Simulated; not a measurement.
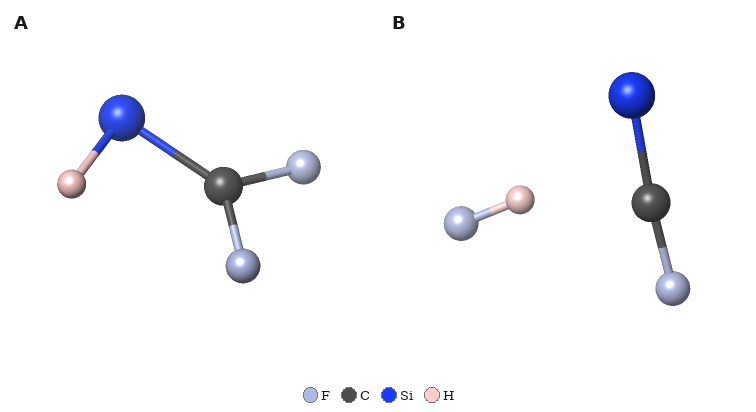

2 stationary structures of one formula. Charge −1, singlet. Geometries: PBE0-D4/def2-TZVPD. Electronic energies: RHF-CCSD(T) (frozen core)/def2-TZVPPD, without zero-point energy. No frequency run is at hand to confirm each as a minimum.

> Rank them by energy, lowest first.

A is lowest (Cs); B lies 0.177 eV above it (Cs).

Give E(B) − E(A) in eV at these levels too: PBE0-D4/def2-TZVPPD; B3LYP-D4/def2-TZVPPD; r2SCAN-D4/def2-TZVPPD; RHF-CCSD(T) (frozen core)/def2-TZVPPD; PBE-D4/def2-TZVPPD; ωB97M-V/def2-TZVPPD; PBE0-D4/def2-TZVPD.

```tsv
level	E(B) − E(A) (eV)
PBE0-D4/def2-TZVPPD	+0.349
B3LYP-D4/def2-TZVPPD	+0.297
r2SCAN-D4/def2-TZVPPD	+0.345
RHF-CCSD(T) (frozen core)/def2-TZVPPD	+0.177
PBE-D4/def2-TZVPPD	+0.249
ωB97M-V/def2-TZVPPD	+0.332
PBE0-D4/def2-TZVPD	+0.383
```

Timing: 14 timed runs behind this (inputs of 5 atoms) needed 2.6 to 93 s of wall time each (median 4.8 s), on 2 threads of Arm Neoverse V1. The hosts were shared, and the program was a development build.
